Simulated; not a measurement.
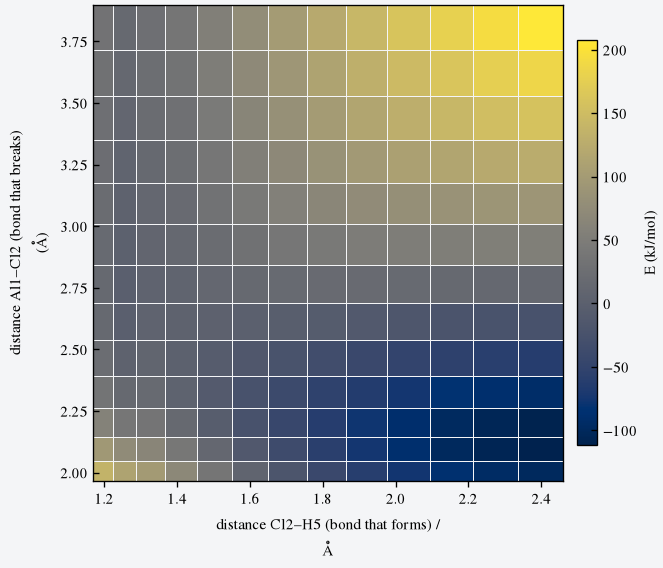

Energy landscape of the reacting system CH5AlClF (fragments CH₃AlClF + H₂ where the first distance is long, CH₄AlF + ClH where the second is long). 
- First axis: distance Cl2–H5 (bond that forms). Second axis: distance Al1–Cl2 (bond that breaks).
- Relaxed at each point: all other coordinates.
- Grid: 13 × 13 points.
- Points are written as (first, second).
- All energies are given in kJ/mol relative to a guessed transition structure relaxed with its forming and breaking bonds held.
- Energies and slopes of some neighbouring points disagree (a jump in structure or state, or too coarse a mesh). The reference is spin-restricted, so regions where a bond is pulled apart into radicals lie too high.
- Computed with RKS PBE-D4/def2-SVP.

In the figure: one coloured cell a grid point. 

Summarise what can be read from the map.

The lowest grid point is at (2.397 Å, 2.088 Å), −112 kJ/mol from a guessed transition structure relaxed with its forming and breaking bonds held. It lies in a valley that leaves the map towards separated partners. Some other grid points that lie below all their computed neighbours, which need not make them true minima: (1.251 Å, 2.764 Å) (110 kJ/mol higher). The highest grid point, (2.397 Å, 3.807 Å), lies 319 kJ/mol above the lowest.

Grid values (kJ/mol):

```csv
"second ↓, first →",1.197,1.251,1.325,1.409,1.501,1.599,1.702,1.809,1.920,2.035,2.152,2.273,2.397
3.807,33,16,28,37,55,77,100,122,142,161,178,193,208
3.621,30,14,25,33,50,71,92,112,131,148,162,175,186
3.440,27,11,21,29,45,64,82,100,116,130,142,152,158
3.263,24,7,16,24,38,54,70,85,97,108,116,123,126
3.091,21,4,12,19,30,43,56,66,75,81,86,89,91
2.925,18,1,9,13,22,30,38,44,48,51,52,53,53
2.764,16,−2,6,8,12,16,18,19,18,17,16,15,14
2.610,16,−1,6,3,2,0,−4,−8,−13,−17,−21,−24,−26
2.463,22,3,9,1,−6,−15,−24,−33,−42,−50,−55,−60,−62
2.325,35,16,18,5,−10,−25,−39,−53,−65,−75,−83,−88,−92
2.199,59,38,36,16,−4,−25,−45,−63,−78,−90,−99,−105,−110
2.088,95,73,65,39,13,−13,−37,−58,−75,−89,−99,−107,−112
2.007,135,112,99,68,37,7,−19,−42,−61,−76,−87,−95,−100
```

Time for the 169 points that were run: 31 min on 1 thread of Arm Neoverse V2, on a shared host.
